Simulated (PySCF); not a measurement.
## Electronic structure of ClF···H2O2 in real space

Input file:

```
{"job": {"kind": "inter", "xc": "wB97M-D3(BJ)", "basis": "def2-TZVPD", "pairs": false}, "charge": 0, "multiplicity": 1, "parts": [{"atoms": "0-1", "charge": 0, "multiplicity": 1}, {"atoms": "2-5", "charge": 0, "multiplicity": 1}]}
Cl     1.025174    -0.177410    -0.237937
F     -0.617590    -0.069114    -0.157324
O      3.820968    -1.067308    -1.473897
O      3.401205    -0.301512    -0.345175
H      3.686605    -0.416531    -2.174475
H      3.637541    -0.906965     0.369832
```

Launched as:

```sh
OMP_NUM_THREADS=1 python cluster_run.py task.json out
```

Geometry: PBE0-D3(BJ)/def2-TZVPD.

Method: wB97M-D3(BJ)/def2-TZVPD, SCF density, gas phase in PySCF 2.14.0.

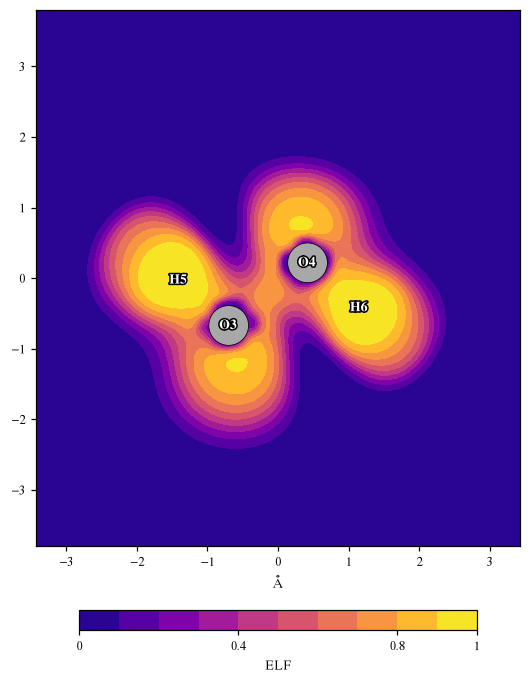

Figure 1. Electron localisation function on the plane of atoms O4, O3 and H5. Grey discs cover the atomic cores.

> What do the fields say about this system?

- The plane passes through O and H nuclei.
- O–O (1.43 Å): the ELF peaks at about 0.75 between the atoms, as expected for localised, covalent bonding.
- O–H (0.97 Å): the ELF climbs to about 1 towards the hydrogen, as it does in any bond to H: an ordinary covalent bond to hydrogen.
- The ELF also peaks beside O3 and O4, away from the bonds: lone-pair regions.

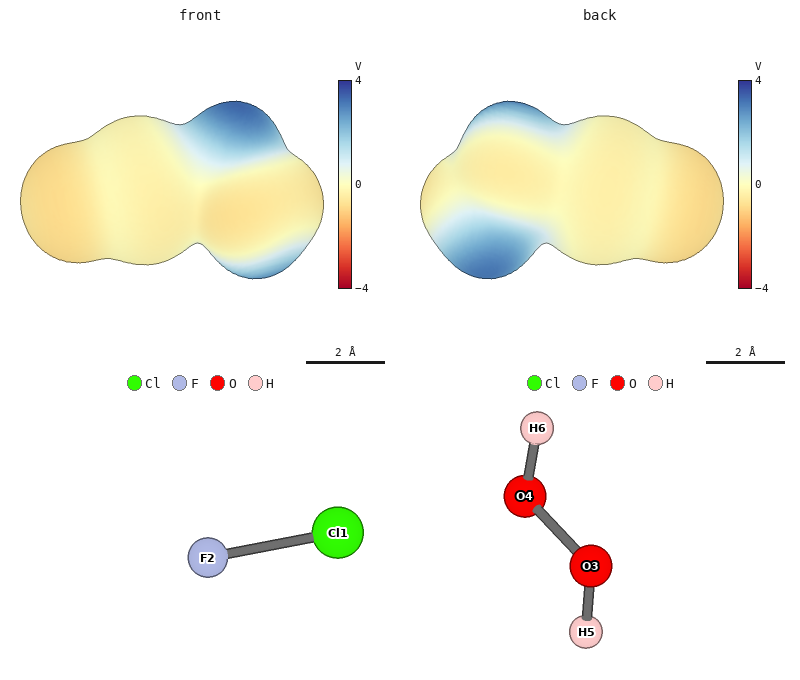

Figure 2. The electrostatic potential painted on the density surface at 0.002 e/bohr³, seen from the front and from behind; red is negative and blue positive. The bare structure is drawn below in the same view.

> Where is the surface potential most negative and most positive?

The most negative region (about −0.8 V, or −18 kcal/mol for a unit charge) lies over F2, the most positive (about +3.2 V, or +74 kcal/mol for a unit charge) over H6.

Time and hardware: the PySCF run behind this (6 atoms in its input) took 13 s of wall time on one thread of AMD EPYC 9R45, with a peak memory of 0.78 GiB. The host was shared with other jobs, which can slow a run.
